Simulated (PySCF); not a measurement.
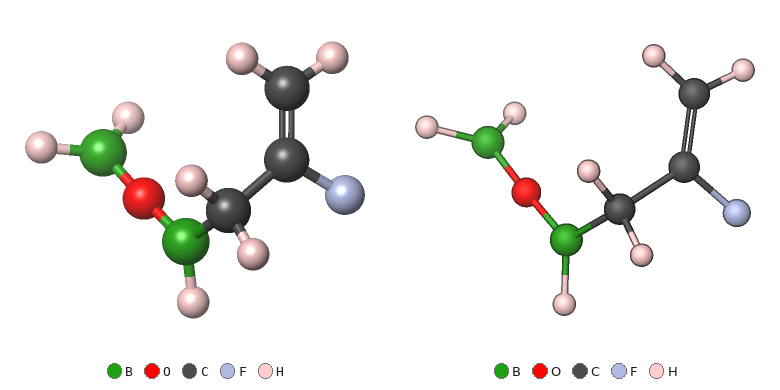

The same structure drawn twice, from different directions.

Computed geometry: GFN2-xTB optimisation. No frequency run is at hand to confirm it as a minimum.

What does the picture show?

It has 14 atoms: 3 carbon, 7 hydrogen, 2 boron, 1 fluorine and 1 oxygen (C₃H₇B₂FO). SMILES: `BOBCC(=C)F`. It has no ring. Among its groups: alkene, C–F bond, B–H bond. This geometry has C1 symmetry. Coordination: 2 B trigonal planar; 1 O linear; 1 C tetrahedral; 2 C trigonal planar.

More results for the same structure follow; atom numbers are the same in all pictures, views and colours differ.

## Shape

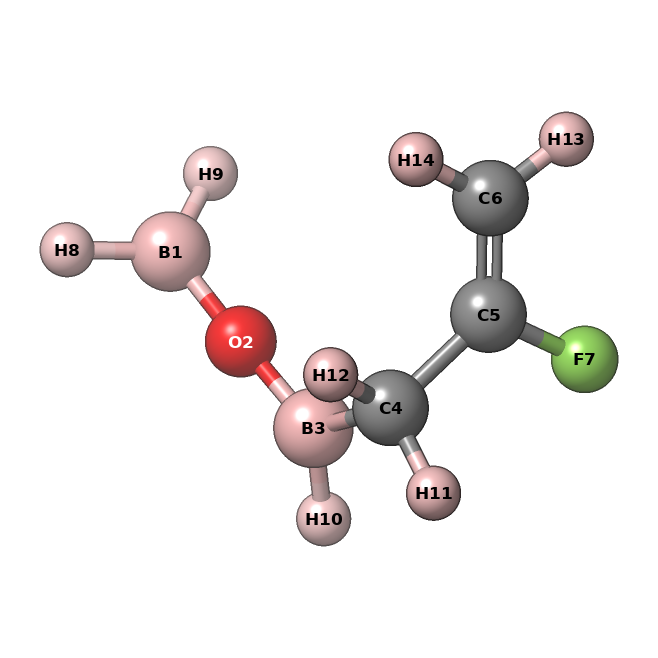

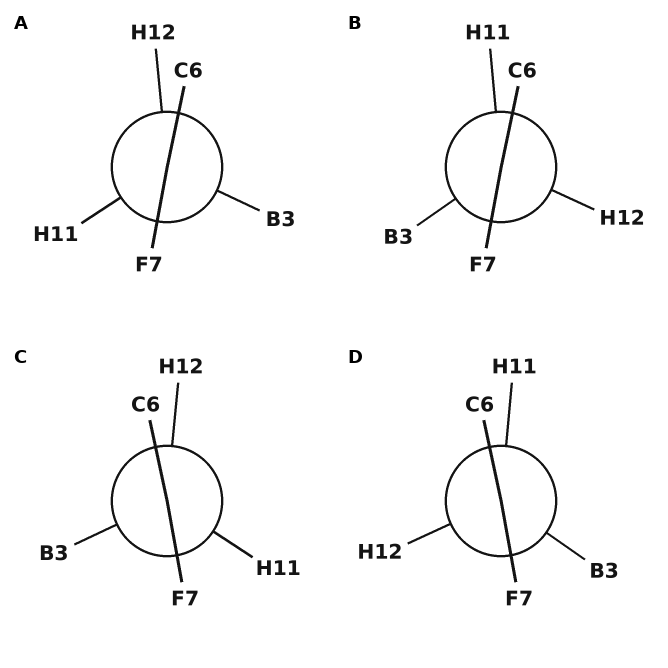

Depth is shown by fading: the farther an atom, the more it takes the colour of the background. Bonds that would overlap in a projection are set slightly apart. No frequency run is at hand to confirm it as a minimum.

> Which Newman projection shows the view along C5–C4, with C5 in front?

A. The torsion angle F7–C5–C4–B3 is −75°, synclinal (gauche).

## Spin–spin coupling

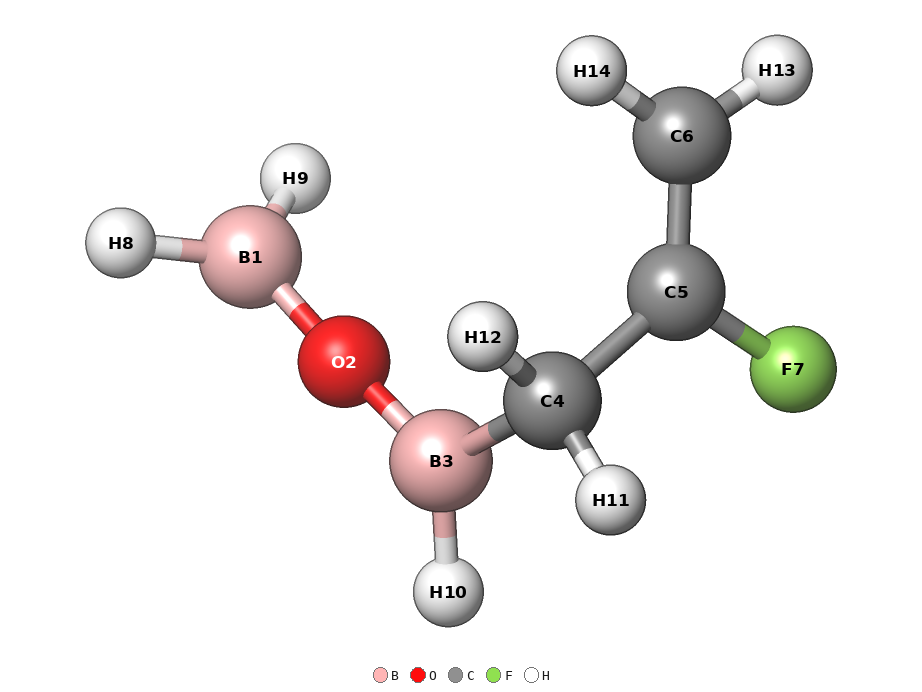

No frequency run is at hand to confirm it as a minimum. Method: B3LYP/pcJ-1 indirect spin-spin coupling, non-relativistic, gas phase (PySCF 2.14.0). Isotopes: 11B, 13C, 19F, 1H, 17O.

Give the spin–spin coupling constants of these pairs, with the number of bonds between them: B1/O2, O2/B3, B1/B3, B3/C5, C6/F7, B3/H8, B3/H9, B3/F7, F7/H14, F7/H11, F7/H13.

```tsv
pair	bonds apart	J (Hz)
B1, O2	1	−31.6
O2, B3	1	−34.7
B1, B3	2	6.6
B3, C5	2	−5.1
C6, F7	2	22.2
B3, H8	3	1.7
B3, H9	3	1.7
B3, F7	3	−1.8
F7, H14	3	44.3
F7, H11	3	7.0
F7, H13	3	16.7
```

Density functionals are unreliable for couplings to fluorine, so those rows may be far off.

## Quadrupole coupling

No frequency run is at hand to confirm it as a minimum. Electric field gradients from the ground-state density, B3LYP/pcJ-1 (PySCF 2.14.0), non-relativistic apart from any core potentials.

Give the largest field-gradient component, the quadrupole coupling constant and the asymmetry for 11B at B1 (Q = 40.59 mb), 17O at O2 (Q = −25.6 mb), 11B at B3 (Q = 40.59 mb).

```csv
atom,V_zz (a.u.),e²qQ/h (MHz),η
B1,0.444,4.23,0.49
O2,0.724,−4.36,0.13
B3,0.418,3.98,0.44
```

## Electronic properties

No frequency run is at hand to confirm it as a minimum. Level of theory: B3LYP/pcJ-1, gas phase (PySCF 2.14.0).

Computed properties:

- dipole moment: 1.62 D
- HOMO energy (Kohn–Sham orbital): −7.02 eV
- LUMO energy (Kohn–Sham orbital): −0.96 eV
- HOMO–LUMO gap: 6.06 eV

The geometry is semi-empirical. Around B such bond lengths and angles can be off by a tenth of an ångström or more and by several degrees, and values that hang on the shape move with them.

Time and hardware: the B3LYP/pcJ-1 indirect spin-spin coupling run behind this (14 atoms in its input) needed 2.3 min on one thread of Intel Xeon at 2.5 GHz, with a peak memory of 0.97 GiB. The host was shared with other jobs.
